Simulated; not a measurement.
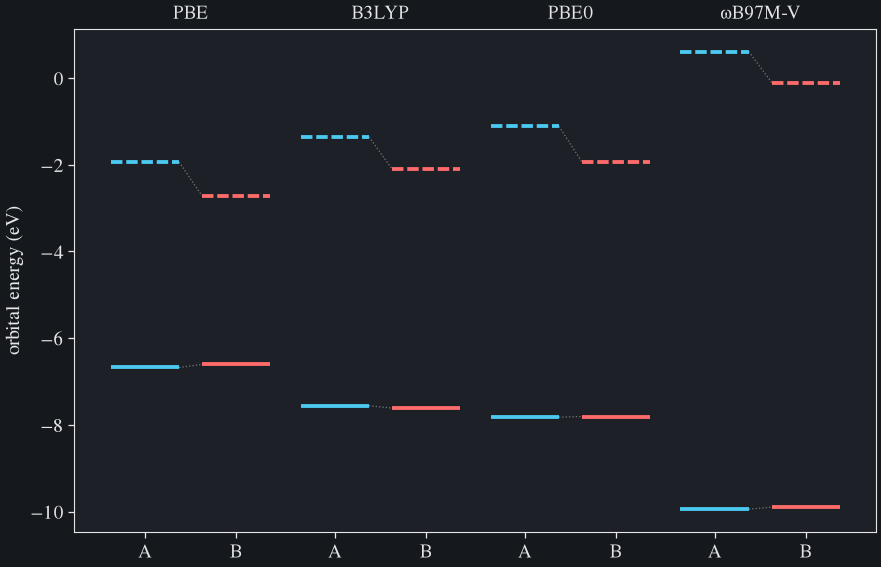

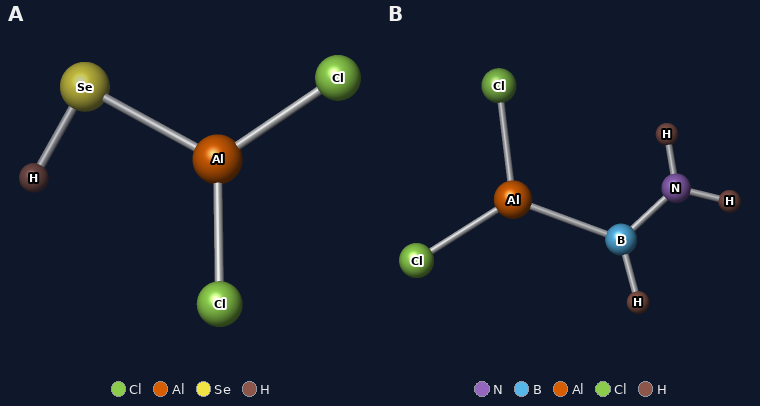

One change: A, AlHSeCl₂ (SMILES [Cl][Al]([Cl])[SeH]), becomes B, AlBNH₃Cl₂ (SMILES N[BH][Al]([Cl])[Cl]). SeH on Al is replaced by BNH₃ (bound through B). HOMO (solid) and LUMO (dashed) computed in def2-TZVPP at PBE0-D4/def2-TZVP geometries, both minima by their frequencies, gas phase. Empty levels above zero depend strongly on the basis.

> What does the change do to HOMO and LUMO?

PBE: the HOMO rises by 0.07 eV, the LUMO falls by 0.78 eV, and the separation goes from 4.74 to 3.89 eV. B3LYP: the HOMO falls by 0.05 eV, the LUMO falls by 0.73 eV, and the separation goes from 6.20 to 5.52 eV. PBE0: the HOMO rises by 0.02 eV, the LUMO falls by 0.81 eV, and the separation goes from 6.71 to 5.88 eV. ωB97M-V: the HOMO rises by 0.05 eV, the LUMO falls by 0.71 eV, and the separation goes from 10.55 to 9.80 eV.

> Do the functionals agree on the effect?

They agree on the larger shifts, and differ in sign only where the shift is under 0.1 eV; the HOMO shift lies between −0.05 and 0.07 eV and the LUMO shift between −0.81 and −0.71 eV, while the separations themselves differ by up to 5.9 eV between functionals.

Note: one conformer of each flexible molecule.
